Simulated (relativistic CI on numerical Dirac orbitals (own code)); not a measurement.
# Relativistic CI calculation for Pd⁴⁺

System: Pd⁴⁺.
Method: Dirac-Coulomb-Breit CI, KLI orbitals optimised for each configuration, model QED (radiative potential, 1s self-energy scaled to tabulated hydrogen-like ionisation energies), valence Slater integrals scaled by 0.7, multiplet model of core-to-valence dipole absorption in a parametric crystal field (relativistic CI on numerical Dirac orbitals, in-house).

Results in brief:

| quantity | value |
| --- | --- |
| outcome | converged |
| hardware | 1 CPU thread, shared host |
| CPU time | 0.56 s |

Remarks:

Caveats: free-ion energies, so absolute edge positions are off by a few eV from solids.

Input file:
```
atom Pd  Z=46  charge=4  electrons=42
nucleus A=106  rms_radius_fm=4.5318
hamiltonian dirac-coulomb  breit=on  qed=on  c_scale=1
orbitals kli  potential=per-configuration
slater_scale 0.7
correlation none
mixing on
configurations
  [Kr] 4d6
  [Ne] 3s2 3p5 3d10 4s2 4p6 4d7
end
absorption M2,3 T=300 lorentz=1.2 gauss=0.4
crystal_field D3d 10Dq=22400 Dsigma=1200 Dtau=-70
```

The program writes its results to a structured record and prints no log; tables and figures of this report are taken from that record.

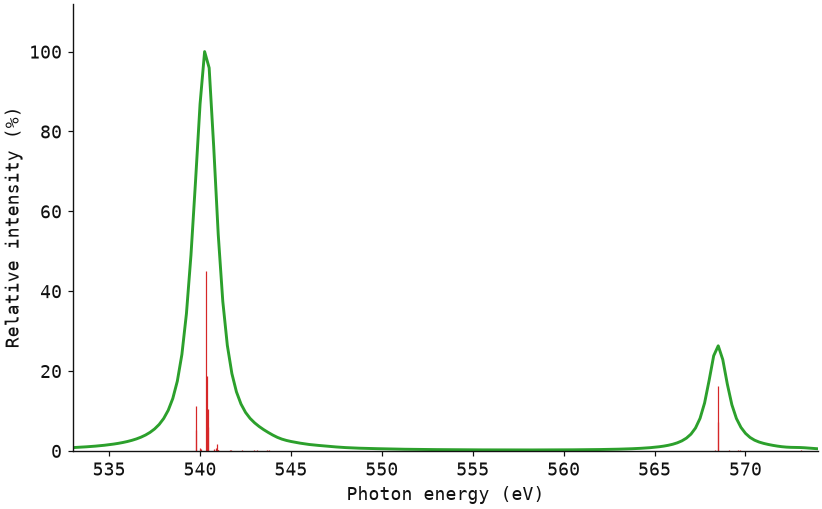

Fig. 1: M₂,₃ X-ray absorption of Pd⁴⁺, [Kr] 4d⁶, in a field of D3d symmetry with 10Dq = 22,400, Dσ = 1,200, Dτ = −70 cm⁻¹. Sticks are the strongest transitions, on a scale of their own. Multiplet model: relativistic Dirac–Coulomb–Breit theory, one configuration a step, Slater integrals scaled by 0.7, 300 K, Voigt broadening (Lorentzian 1.2 eV, Gaussian 0.4 eV full widths), computed with a radial Dirac CI code. The main maxima lie at 540.3 eV (100) and 568.5 eV (26), heights in % of the largest; the centroid is at 545.8 eV. The lower edge holds 0.81 of the intensity (branching ratio, edges parted at 559 eV), and the core spin-orbit splitting of the orbitals is 28.3 eV. The ground state has S = 0.13.
